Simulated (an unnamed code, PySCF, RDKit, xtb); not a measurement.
# Isomers of C5H5FOS, a sample narrowed down, part 2 of 2

A sample of isomers of C5H5FOS is drawn. Aim: find which of them has the lowest free energy at 298.15 K, then its properties. The sample is small against all isomers, and the most stable one of this formula need not be in it.

xtb, the unnamed code and PySCF; isolated molecules.

## Step 11: c898a at CCSD(T)/def2-SVP

input.yaml reads:

```yaml
crystal:
  periodic: [false, false, false]
  atoms:
    - {symbol: C, position_ang: [-1.685144, 1.826144, 2.242115]}
    - {symbol: C, position_ang: [-2.158843, 0.594532, 1.871950]}
    - {symbol: C, position_ang: [-1.166240, -0.182143, 1.185194]}
    - {symbol: C, position_ang: [-1.417045, -1.567976, 0.669465]}
    - {symbol: C, position_ang: [0.030993, 0.464796, 1.046551]}
    - {symbol: F, position_ang: [-0.295662, -2.078594, 0.050593]}
    - {symbol: O, position_ang: [-2.389013, 2.769880, 2.901313]}
    - {symbol: S, position_ang: [-0.016835, 2.055434, 1.756668]}
    - {symbol: H, position_ang: [-1.851323, 3.558637, 3.047840]}
    - {symbol: H, position_ang: [-3.176638, 0.268322, 2.086863]}
    - {symbol: H, position_ang: [-1.698515, -2.244243, 1.497675]}
    - {symbol: H, position_ang: [-2.248679, -1.565356, -0.059139]}
    - {symbol: H, position_ang: [0.935820, 0.098529, 0.568918]}
basis:
  gaussian:
    orbitals: def2-SVP
correlation:
  method: ccsd_t
  frozen_orbitals: {H: 0, O: 1, C: 1, S: 5, F: 1}
magnetization:
  spin_polarized: false
  initial_magnetization: 0
```

The run is started by

```console
$ dft run input.yaml --threads 4 --pin off --max-ram 7830MiB --events-out events.jsonl --progress --plain --runs-dir runs
```

Output (excerpt; [...] marks lines left out):

```text
Warning: RAYON_NUM_THREADS=4 ignored (pool sized by the plan → 4); use --threads N
Functional definition: HF
  name "HF"
[...]
1409 factors; integrals over basis functions are off by at most 1.4e-3 eV
[...]
mean field -20779.55334927 eV, -763.6345006986 hartree, gradient 3.4e-6 eV, S^2 0.000000; 0 other end points of the search recorded, 0 dependent functions left out; unrestricted orbitals would lower it
12 core orbitals not correlated: weight in the atoms' cores, before any rotation towards them, 1.000 or more for the frozen orbitals, at most 0.000 for the correlated occupied ones
reference -20779.55334927 eV, -763.6345006986 hartree; 22, 22 occupied and 107, 107 virtual orbitals, 1409 factors
second order -31.42761940 eV of doubles, -0.00000000 eV of singles
cycle   1  -31.63761743 eV  change   -2.1e-1 eV  update   1.3e-1
[...]
cycle  10  -32.64028554 eV  change   -1.0e-5 eV  update   1.8e-5
perturbative correction -1.17748001 eV, -0.0432715924 hartree
Total energy: -20813.37111483 eV, -764.8772806603 hartree
```

It took 32 s on 4 threads of Arm Neoverse V1, shared host; peak memory 1.2 GiB.

For c266a, c898a, c504a, c928a, c663a the log finds that unrestricted Hartree-Fock orbitals lie lower, a sign to watch the closed-shell reference there.

## Step 12: Putting it together

Energies in kcal/mol from c266a; G adds the thermal terms to the CCSD(T)/def2-SVP + MP2/def2-TZVPP - MP2/def2-SVP energy. The columns left of the relaxed level are at the tight-binding geometries.

```tsv
label	SMILES	spin	GFN2-xTB	HF/STO-3G	r2SCAN-D4/def2-SVP	B3LYP-D3(BJ)/def2-SVP	HF/def2-SVP	MP2/def2-SVP	CCSD(T)/def2-SVP + MP2/def2-TZVPP - MP2/def2-SVP	G	share at equilibrium	T1
c266a	CC1=C[C@H](F)OC1=S	singlet	0.0	0.0	0.0	0.0	0.0	0.0	0.0	0.0	97.5 %	0.015
c898a	Oc1cc(CF)cs1	singlet	0.1	3.5	5.7	5.9	8.6	3.1	2.3	2.2	2.5 %	0.012
c504a	FCOc1cccs1	singlet	2.0	-2.5	8.2	7.1	9.8	5.3	5.1	5.5	< 0.1 %	0.013
c663a	O=C1CS/C(=C/F)C1	singlet	8.6	-3.0	9.7	7.5	7.5	7.6	7.1	6.0	< 0.1 %	0.014
c928a	Fc1ccc(CS)o1	singlet	-1.8	-4.4	9.2	7.4	9.6	6.4	9.7	8.4	< 0.1 %	0.012
```

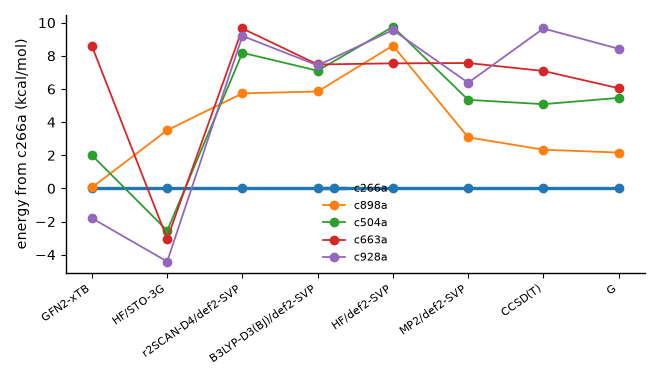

The finalists at each level, measured from c266a.

Lowest found: c266a, `CC1=C[C@H](F)OC1=S`, a singlet. Bond lengths: C1–C2 1.489 Å, C2–C3 1.344 Å, C3–C4 1.499 Å, C2–C5 1.484 Å, C4–F6 1.366 Å, C4–O7 1.415 Å, C5–O7 1.358 Å, C5–S8 1.627 Å, C1–H9 1.101 Å, C1–H10 1.098 Å, C1–H11 1.101 Å, C3–H12 1.090 Å, C4–H13 1.104 Å. Some angles: C1–C2–C3 130.2°, C1–C2–C5 122.5°, C3–C2–C5 107.3°, C2–C3–C4 109.1°, C3–C4–F6 112.2°, C3–C4–O7 104.9°, F6–C4–O7 109.2°, C2–C5–O7 108.3°, C2–C5–S8 128.1°, O7–C5–S8 123.6°.

```xyz
13

C    -0.7946   -1.3266    2.3055
C    -1.2006   -0.0506    1.6550
C    -2.1946    0.2020    0.7867
C    -2.1668    1.6548    0.4177
C    -0.4875    1.2290    1.8944
F    -1.9400    1.8438   -0.9158
O    -1.0870    2.1968    1.1550
S     0.7828    1.5017    2.8732
H    -0.7973   -1.2120    3.4007
H    -1.4609   -2.1526    2.0221
H     0.2395   -1.5824    2.0258
H    -2.9188   -0.4998    0.3728
H    -3.0796    2.2181    0.6803
```

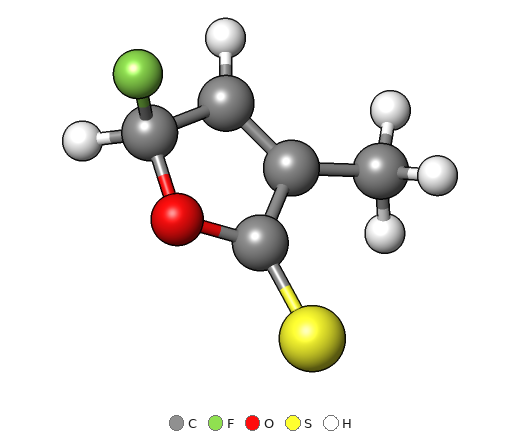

The lowest structure found, seen from a chosen angle (carbon grey, fluorine green, oxygen red, sulfur yellow, hydrogen white).

## Step 13: Density, orbitals and dipole (PBE0/def2-SVPD)

input.yaml reads:

```yaml
crystal:
  periodic: [false, false, false]
  atoms:
    - {symbol: C, position_ang: [-0.794616, -1.326617, 2.305473]}
    - {symbol: C, position_ang: [-1.200619, -0.050566, 1.655034]}
    - {symbol: C, position_ang: [-2.194582, 0.201979, 0.786732]}
    - {symbol: C, position_ang: [-2.166763, 1.654770, 0.417687]}
    - {symbol: C, position_ang: [-0.487514, 1.228990, 1.894422]}
    - {symbol: F, position_ang: [-1.939986, 1.843761, -0.915827]}
    - {symbol: O, position_ang: [-1.086976, 2.196838, 1.154956]}
    - {symbol: S, position_ang: [0.782811, 1.501668, 2.873164]}
    - {symbol: H, position_ang: [-0.797289, -1.211993, 3.400724]}
    - {symbol: H, position_ang: [-1.460895, -2.152631, 2.022051]}
    - {symbol: H, position_ang: [0.239470, -1.582367, 2.025790]}
    - {symbol: H, position_ang: [-2.918833, -0.499762, 0.372847]}
    - {symbol: H, position_ang: [-3.079608, 2.218133, 0.680324]}
basis:
  gaussian: {orbitals: def2-SVPD}
hamiltonian: {xc: pbe0}
output: {forces: true, orbitals: {seedname: orbitals}}
```

The run is started by

```console
$ dft run input.yaml --threads 4 --pin off --max-ram 7830MiB --events-out events.jsonl --progress --plain --runs-dir runs
```

Output (excerpt; [...] marks lines left out):

```text
Warning: RAYON_NUM_THREADS=4 ignored (pool sized by the plan → 4); use --threads N
Functional definition: PBE0
  name "PBE0"
[...]
1810 factors; their error is unknown
[...]
mean field -20840.38036812 eV, -765.8698524114 hartree, gradient 6.0e-5 eV, S^2 0.000000; 0 other end points of the search recorded, 0 dependent functions left out
[...]
reference -20840.38041164 eV, -765.8698540106 hartree; 34, 34 occupied and 179, 179 virtual orbitals, 1810 factors
[...]
Atom 8 at    -0.797289    -1.211993     3.400724 Å, force    -0.011023    -0.009673    -0.064238 eV/Å
Atom 9 at    -1.460895    -2.152631     2.022051 Å, force     0.045206     0.075014     0.014936 eV/Å
Atom 10 at     0.239470    -1.582367     2.025790 Å, force    -0.066628     0.014613     0.007178 eV/Å
Atom 11 at    -2.918833    -0.499762     0.372847 Å, force     0.026619     0.023343     0.014417 eV/Å
Atom 12 at    -3.079608     2.218133     0.680324 Å, force     0.092722    -0.020688    -0.051307 eV/Å
Dipole moment:    -0.631800    -0.586321    -0.004483 e Å
```

Wall time 6 s (4 threads of Arm Neoverse V1, shared host); peak memory 0.73 GiB.

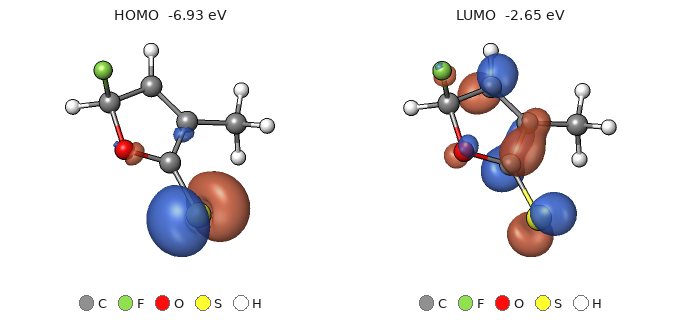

Frontier orbitals of this run, surfaces at ±0.2 Å^-3/2.

## Step 14: Electronic excitations (TD-PBE0/def2-SVPD)

An in-house driver calls PySCF's response routines at TD-PBE0/def2-SVPD; it has no typed input.

Output:

```text
coarse grid: 12328 points
cycle   1  E = -765.6680452163  dE =  1.289e+00  |g| = 7.069e-01  |ddm| = 6.459e+00
cycle   2  E = -765.5023087492  dE =  1.657e-01  |g| = 1.132e+00  |ddm| = 2.819e+00
cycle   3  E = -765.7676157284  dE = -2.653e-01  |g| = 1.628e-01  |ddm| = 2.132e+00
cycle   4  E = -765.7737924580  dE = -6.177e-03  |g| = 7.565e-02  |ddm| = 4.926e-01
cycle   5  E = -765.7752053646  dE = -1.413e-03  |g| = 2.196e-02  |ddm| = 1.661e-01
cycle   6  E = -765.7753101140  dE = -1.047e-04  |g| = 4.784e-03  |ddm| = 3.849e-02
cycle   7  E = -765.7753149924  dE = -4.878e-06  |g| = 1.719e-03  |ddm| = 1.254e-02
final grid: 117464 points
cycle   8  E = -765.8698690601  dE = -1.606e-05  |g| = 1.291e-02  |ddm| = 1.367e-01
cycle   9  E = -765.8697955034  dE =  7.356e-05  |g| = 2.150e-02  |ddm| = 5.447e-02
cycle  10  E = -765.8699068281  dE = -1.113e-04  |g| = 2.158e-03  |ddm| = 4.045e-02
cycle  11  E = -765.8699080051  dE = -1.177e-06  |g| = 5.560e-04  |ddm| = 5.873e-03
cycle  12  E = -765.8699080727  dE = -6.765e-08  |g| = 1.693e-04  |ddm| = 1.115e-03
cycle  13  E = -765.8699080794  dE = -6.695e-09  |g| = 3.580e-05  |ddm| = 3.124e-04
cycle  14  E = -765.8699080797  dE = -2.999e-10  |g| = 1.372e-05  |ddm| = 1.370e-04
converged SCF energy = -765.8699080797

Static polarisability (au): isotropic 87.016, principal 57.911 81.175 121.961

Singlet excitations
state   eV       nm        f      main configurations
  1   2.7185    456.1   0.00008   H->L 0.99
  2   4.8153    257.5   0.32810   H-1->L 0.93
  3   5.2646    235.5   0.04762   H-2->L 0.94
  4   5.9759    207.5   0.00404   H->L+1 0.93
  5   6.1686    201.0   0.00267   H-3->L 0.89
  6   6.4367    192.6   0.03217   H->L+2 0.87
  7   6.5378    189.6   0.00433   H-4->L 0.89
  8   6.9651    178.0   0.02073   H->L+3 0.62, H->L+5 0.21, H->L+4 0.12

Triplet excitations (Tamm-Dancoff, eV): 2.3334 2.7921 3.7956
```

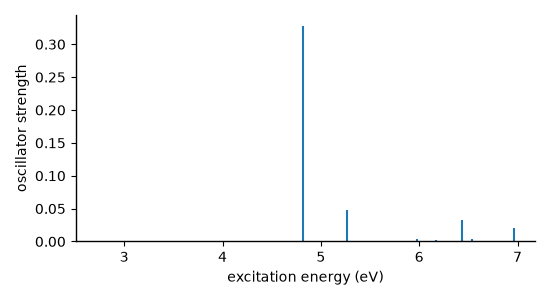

Vertical excitations as sticks.

The roots found:

```tsv
excited state	energy (eV)	strength
1	2.719	0.0001
2	4.815	0.3281
3	5.265	0.0476
4	5.976	0.0040
5	6.169	0.0027
6	6.437	0.0322
7	6.538	0.0043
8	6.965	0.0207
```

## Step 15: NMR shieldings (GIAO PBE0/pcSseg-1)

An in-house driver calls PySCF's response routines at GIAO PBE0/pcSseg-1; it has no typed input.

Output:

```text
coarse grid: 12328 points
cycle   1  E = -765.9993654041  dE =  1.359e+00  |g| = 7.493e-01  |ddm| = 3.539e+00
cycle   2  E = -765.8259278887  dE =  1.734e-01  |g| = 1.196e+00  |ddm| = 1.538e+00
cycle   3  E = -766.1050542886  dE = -2.791e-01  |g| = 1.727e-01  |ddm| = 1.137e+00
cycle   4  E = -766.1114516287  dE = -6.397e-03  |g| = 8.329e-02  |ddm| = 2.861e-01
cycle   5  E = -766.1131523019  dE = -1.701e-03  |g| = 2.203e-02  |ddm| = 1.027e-01
cycle   6  E = -766.1132523075  dE = -1.000e-04  |g| = 4.964e-03  |ddm| = 2.190e-02
cycle   7  E = -766.1132572747  dE = -4.967e-06  |g| = 1.928e-03  |ddm| = 6.552e-03
final grid: 117464 points
cycle   8  E = -766.1813134960  dE = -2.055e-05  |g| = 1.357e-02  |ddm| = 3.505e-02
cycle   9  E = -766.1812437508  dE =  6.975e-05  |g| = 2.216e-02  |ddm| = 3.109e-02
cycle  10  E = -766.1813512478  dE = -1.075e-04  |g| = 1.977e-03  |ddm| = 2.194e-02
cycle  11  E = -766.1813522024  dE = -9.546e-07  |g| = 6.016e-04  |ddm| = 2.603e-03
cycle  12  E = -766.1813522772  dE = -7.479e-08  |g| = 1.793e-04  |ddm| = 6.942e-04
cycle  13  E = -766.1813522844  dE = -7.226e-09  |g| = 3.875e-05  |ddm| = 1.915e-04
cycle  14  E = -766.1813522848  dE = -3.779e-10  |g| = 1.235e-05  |ddm| = 6.532e-05
converged SCF energy = -766.1813522848

GIAO shielding tensors (ppm)
atom      isotropic    diamagn.    paramagn.     s11        s22        s33       span
  0 C      168.665     244.392     -75.726    157.459    166.493    182.044     24.585
  1 C       32.844     264.499    -231.654    -82.105     47.457    133.182    215.287
  2 C       38.818     253.871    -215.052    -73.192     57.613    132.034    205.227
  3 C       69.023     234.737    -165.715     42.602     73.943     90.522     47.920
  4 C      -35.915     255.848    -291.762   -190.527     28.986     53.797    244.324
  5 F      321.228     475.424    -154.196    234.814    344.562    384.309    149.495
  6 O       33.974     398.742    -364.768   -150.349     61.406    190.866    341.215
  7 S        4.466    1056.454   -1051.987   -722.129      4.618    730.911   1453.041
  8 H       29.159      25.586       3.573     24.976     27.866     34.636      9.660
  9 H       29.328      28.185       1.143     24.503     28.422     35.058     10.555
 10 H       29.159      29.651      -0.492     25.089     27.522     34.865      9.777
 11 H       24.365      31.781      -7.416     21.909     23.875     27.312      5.402
 12 H       24.803      25.185      -0.381     22.084     24.140     28.186      6.102
```

Isotropic shieldings, averaged over atoms that the bond graph makes equivalent (absolute, not shifts):

```tsv
atoms	shielding (ppm)
C1	168.7
C2	32.8
C3	38.8
C4	69.0
C5	-35.9
F6	321.2
O7	34.0
S8	4.5
H9, H10, H11	29.22
H12	24.37
H13	24.80
```

## Step 16: The cation at the same geometry (PBE0/def2-SVPD)

input.yaml reads:

```yaml
crystal:
  periodic: [false, false, false]
  atoms:
    - symbol: C
      position_ang: [-0.794616, -1.326617, 2.305473]
    - symbol: C
      position_ang: [-1.200619, -0.050566, 1.655034]
    - symbol: C
      position_ang: [-2.194582, 0.201979, 0.786732]
    - symbol: C
      position_ang: [-2.166763, 1.654770, 0.417687]
    - symbol: C
      position_ang: [-0.487514, 1.228990, 1.894422]
    - symbol: F
      position_ang: [-1.939986, 1.843761, -0.915827]
    - symbol: O
      position_ang: [-1.086976, 2.196838, 1.154956]
    - symbol: S
      position_ang: [0.782811, 1.501668, 2.873164]
    - symbol: H
      position_ang: [-0.797289, -1.211993, 3.400724]
    - symbol: H
      position_ang: [-1.460895, -2.152631, 2.022051]
    - symbol: H
      position_ang: [0.239470, -1.582367, 2.025790]
    - symbol: H
      position_ang: [-2.918833, -0.499762, 0.372847]
    - symbol: H
      position_ang: [-3.079608, 2.218133, 0.680324]
basis:
  gaussian: {orbitals: def2-SVPD}
total_charge: 1
magnetization: {spin_polarized: true, initial_magnetization: 1}
hamiltonian: {xc: pbe0}
```

The run is started by

```console
$ dft run input.yaml --threads 4 --pin off --max-ram 7830MiB --events-out events.jsonl --progress --plain --runs-dir runs
```

Output (excerpt; [...] marks lines left out):

```text
Warning: RAYON_NUM_THREADS=4 ignored (pool sized by the plan → 4); use --threads N
Functional definition: PBE0
  name "PBE0"
[...]
1810 factors; their error is unknown
[...]
mean field -20831.42953591 eV, -765.5409153947 hartree, gradient 3.2e-5 eV, S^2 0.757682; 2 other end points of the search recorded, 0 dependent functions left out
reference -20831.42958779 eV, -765.5409173011 hartree; 34, 33 occupied and 179, 180 virtual orbitals, 1810 factors
Total energy: -20831.42958779 eV, -765.5409173011 hartree
```

Wall time 20 s (4 threads of Arm Neoverse V1, shared host); peak memory 1 GiB.

Difference from the parent: 8.95 eV.

## Step 17: The anion at the same geometry (PBE0/def2-SVPD)

input.yaml reads:

```yaml
crystal:
  periodic: [false, false, false]
  atoms:
    - {symbol: C, position_ang: [-0.794616, -1.326617, 2.305473]}
    - {symbol: C, position_ang: [-1.200619, -0.050566, 1.655034]}
    - {symbol: C, position_ang: [-2.194582, 0.201979, 0.786732]}
    - {symbol: C, position_ang: [-2.166763, 1.654770, 0.417687]}
    - {symbol: C, position_ang: [-0.487514, 1.228990, 1.894422]}
    - {symbol: F, position_ang: [-1.939986, 1.843761, -0.915827]}
    - {symbol: O, position_ang: [-1.086976, 2.196838, 1.154956]}
    - {symbol: S, position_ang: [0.782811, 1.501668, 2.873164]}
    - {symbol: H, position_ang: [-0.797289, -1.211993, 3.400724]}
    - {symbol: H, position_ang: [-1.460895, -2.152631, 2.022051]}
    - {symbol: H, position_ang: [0.239470, -1.582367, 2.025790]}
    - {symbol: H, position_ang: [-2.918833, -0.499762, 0.372847]}
    - {symbol: H, position_ang: [-3.079608, 2.218133, 0.680324]}
basis:
  gaussian: {orbitals: def2-SVPD}
total_charge: -1
magnetization: {spin_polarized: true, initial_magnetization: 1}
hamiltonian: {xc: {name: PBE0}}
scf: {lower_state_search: "off"}
```

The run is started by

```console
$ dft run input.yaml --threads 4 --pin off --max-ram 7830MiB --events-out events.jsonl --progress --plain --runs-dir runs
```

Output (excerpt; [...] marks lines left out):

```text
Warning: RAYON_NUM_THREADS=4 ignored (pool sized by the plan → 4); use --threads N
Functional definition: PBE0
  name "PBE0"
[...]
1810 factors; their error is unknown
[...]
mean field -20841.27923730 eV, -765.9028852442 hartree, gradient 9.1e-6 eV, S^2 0.758267; 0 other end points of the search recorded, 0 dependent functions left out
reference -20841.27927819 eV, -765.9028867469 hartree; 35, 34 occupied and 178, 179 virtual orbitals, 1810 factors
Total energy: -20841.27927819 eV, -765.9028867469 hartree
Checks for a lower state left out: stability, starts, cluster_reference, orbital_swaps, neighbouring_geometries, increment
```

Wall time 6 s (4 threads of Arm Neoverse V1, shared host); peak memory 0.81 GiB.

Parent less the species with the added electron: 0.90 eV.

## Step 18: The triplet at the same geometry (PBE0/def2-SVPD)

input.yaml reads:

```yaml
crystal:
  periodic: [false, false, false]
  atoms:
    - symbol: C
      position_ang: [-0.794616, -1.326617, 2.305473]
    - symbol: C
      position_ang: [-1.200619, -0.050566, 1.655034]
    - symbol: C
      position_ang: [-2.194582, 0.201979, 0.786732]
    - symbol: C
      position_ang: [-2.166763, 1.654770, 0.417687]
    - symbol: C
      position_ang: [-0.487514, 1.228990, 1.894422]
    - symbol: F
      position_ang: [-1.939986, 1.843761, -0.915827]
    - symbol: O
      position_ang: [-1.086976, 2.196838, 1.154956]
    - symbol: S
      position_ang: [0.782811, 1.501668, 2.873164]
    - symbol: H
      position_ang: [-0.797289, -1.211993, 3.400724]
    - symbol: H
      position_ang: [-1.460895, -2.152631, 2.022051]
    - symbol: H
      position_ang: [0.239470, -1.582367, 2.025790]
    - symbol: H
      position_ang: [-2.918833, -0.499762, 0.372847]
    - symbol: H
      position_ang: [-3.079608, 2.218133, 0.680324]
basis:
  gaussian: {orbitals: def2-SVPD}
magnetization: {spin_polarized: true, initial_magnetization: 2}
hamiltonian: {xc: {name: PBE0}}
```

The run is started by

```console
$ dft run input.yaml --threads 4 --pin off --max-ram 7830MiB --events-out events.jsonl --progress --plain --runs-dir runs
```

Output (excerpt; [...] marks lines left out):

```text
Warning: RAYON_NUM_THREADS=4 ignored (pool sized by the plan → 4); use --threads N
Functional definition: PBE0
  name "PBE0"
[...]
1810 factors; their error is unknown
[...]
mean field -20837.96842709 eV, -765.7812152131 hartree, gradient 8.6e-6 eV, S^2 2.020866; 2 other end points of the search recorded, 0 dependent functions left out
reference -20837.96847177 eV, -765.7812168551 hartree; 35, 33 occupied and 178, 180 virtual orbitals, 1810 factors
Total energy: -20837.96847177 eV, -765.7812168551 hartree
```

Wall time 16 s (4 threads of Arm Neoverse V1, shared host); peak memory 1 GiB.

It lies 2.41 eV above the singlet.

## Step 19: Results

The summary covers parts 1 to 2.

| quantity | value |
| --- | --- |
| lowest structure found | CC1=C[C@H](F)OC1=S, singlet |
| next finalist | Oc1cc(CF)cs1, singlet, 2.2 kcal/mol higher in G |
| share at equilibrium, among the finalists | 97.5 % |
| funnel | 29 starts, 28 minima at GFN2-xTB, 15 screening runs, 6 relaxed, 5 ranked |
| dipole moment (PBE0/def2-SVPD) | 4.14 D |
| HOMO energy (PBE0/def2-SVPD) | -6.93 eV |
| LUMO energy (PBE0/def2-SVPD) | -2.65 eV |
| HOMO–LUMO gap (PBE0/def2-SVPD) | 4.28 eV |
| lowest excitation (TD-PBE0/def2-SVPD) | 2.72 eV (f = 0.000) |
| strongest of the states computed, same level | 4.82 eV (f = 0.328) |
| lowest triplet excitation, same level, Tamm-Dancoff | 2.33 eV |
| vertical ionisation energy | 8.95 eV |
| vertical electron affinity | 0.90 eV |
| vertical triplet less singlet | +2.41 eV |

What this shows: The search ends on `CC1=C[C@H](F)OC1=S`. The margin, 2.2 kcal/mol, is modest. r2SCAN-D4/def2-SVP, B3LYP-D3(BJ)/def2-SVP, HF/def2-SVP and MP2/def2-SVP already put its bonding pattern lowest among the structures in one piece; GFN2-xTB favours the singlet Fc1ccc(CS)o1; HF/STO-3G favours the singlet CSc1ccc(F)o1 (c803a, not a finalist). 2 minima inside the window were never screened. The search is not exhaustive (a finite list of starts, one conformer a finalist), so a lower isomer can't be ruled out. Only 14 drawn patterns were tried, so whole families of isomers are missing, and the result ranks this sample alone. The lowest isomer need not be the one that is made and kept in a bottle, which depends on barriers.
